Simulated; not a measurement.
System: PtS$_{2}$ (slab), 3 atoms in the cell, 1T monolayer type, hydrostatic strain +2.0%.

```
Pt S
1.0
     3.60876    0.00000    0.00000
    -1.80438    3.12528    0.00000
     0.00000    0.00000   29.68496
Pt S
1 2
Cartesian
  0.0000 0.0000 9.0000
  0.0000 2.0835 10.2019
  1.8044 1.0418 7.7981
```

Level of theory: DFT, r2SCAN, plane waves, PAW, no spin polarisation, 12×12×1 k mesh, 500 eV cutoff.

Predict the main features of the density of states.

There is a gap; over the k points computed it is 1.92 eV (indirect; the smallest direct gap is 2.03 eV). The upper group of valence states starts about 6.5 eV under the valence-band top (which lies at −1.0 eV on this axis), with a gap beneath it; it holds about 18 electrons a cell.

Spin-orbit coupling is left out, which matters for Pt.

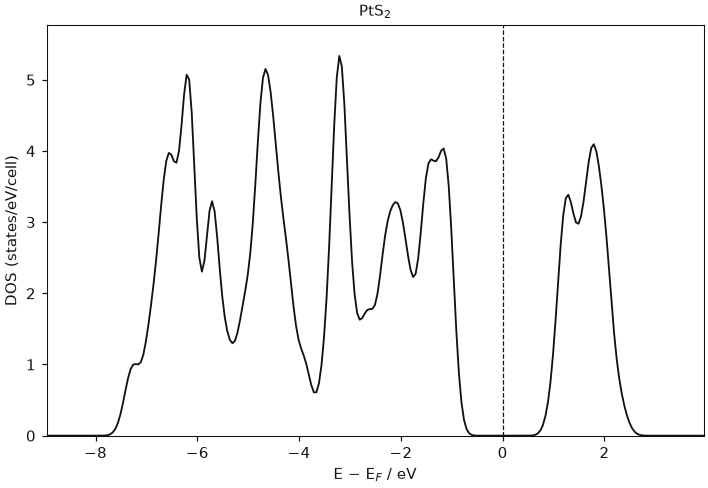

Density of states. Energies are counted from the Fermi level, put mid-gap where there is a gap. The curve is built from the levels of the k mesh with Gaussians 0.3 eV wide, which also blur the band edges.

Time and hardware: the r2SCAN single point behind this (3 atoms in its input) took 9.2 s of wall time on 2 threads of AMD EPYC 7R13 (Zen 3), with a peak memory of 1.5 GiB. The host was shared with other jobs. The program was a development build.
